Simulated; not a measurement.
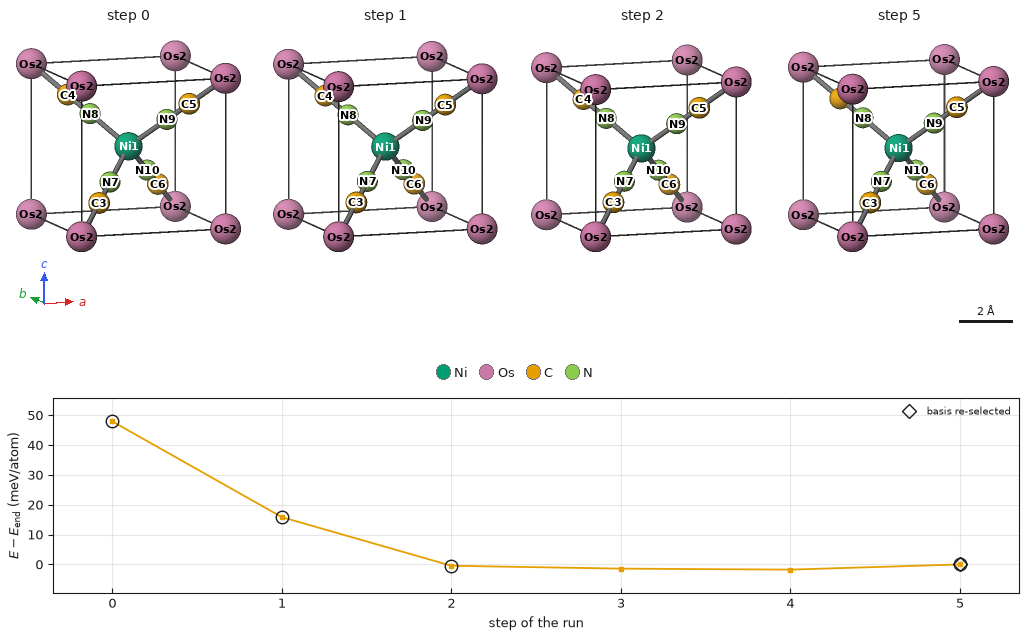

Frames of a relaxation of a crystal of NiOsC4N4 (a generated structure, set up in P-43m) (coarse preliminary run), marked on the history of the run. A ball-and-stick model of the cell of the calculation, seen slightly off an axis.

Theory: DFT PBE, scalar-relativistic, plane waves, PAW. (plane-wave cutoff 420 eV; k-point mesh 4 × 4 × 4; occupations gaussian; smearing width 0.1 eV; collinear spin; cell and atoms relaxed; force threshold 0.04 eV/Å; at most 70 steps)

> What happens along the run?

The largest moves relative to the cell, 0.10 Å, are those of N7, N8, N9 and N10. N7 goes along [1 1 1]. Largest moves by element: N 0.10 Å, C 0.06 Å. Ni and Os stay in place. Cell: a = b = c 5.858 → 5.740 Å (−2.0 %). Volume −5.9 %. Among the contacts that change: Ni1–N10 2.007 → 1.864 Å, Os2–C3 1.896 → 1.920 Å, C3–N7 1.170 → 1.187 Å. The space group stays P-43m (No. 215). The energy falls by 47.9 meV per atom in 4 accepted moves (5 points after the start). The largest force component goes from 1.5 to 0.014 eV/Å. Pressure: 1.05 GPa at the start and −0.19 GPa at the end. The SCF was repeated once at an unchanged geometry on a basis and grid sized afresh for the cell, which shifted the energy by 1.7 meV per atom at most. The program noted that the starting moments weren't kept. Energy changes below include the shifts from bases selected anew. From step 0 to 1: N atoms move most (0.05 Å), volume −1.0 %, energy −32.1 meV per atom. From step 1 to 2: N atoms move most (0.07 Å), volume −5.9 %, energy −16.3 meV per atom. From step 2 to 5: N atoms move most (0.02 Å), volume +0.9 %, energy +0.4 meV per atom.

Timing: the PBE cell relaxation behind this (10 atoms in its input) needed 5.4 min (wall time) on one thread of Arm Neoverse N1, with a peak memory of 0.55 GiB. The command was `dft run input.yaml --threads 1 --pin off --max-ram 2560MiB --backend cpu --events-out ev --progress --plain --runs-dir out`. The host was shared with other jobs. The program was a development build.
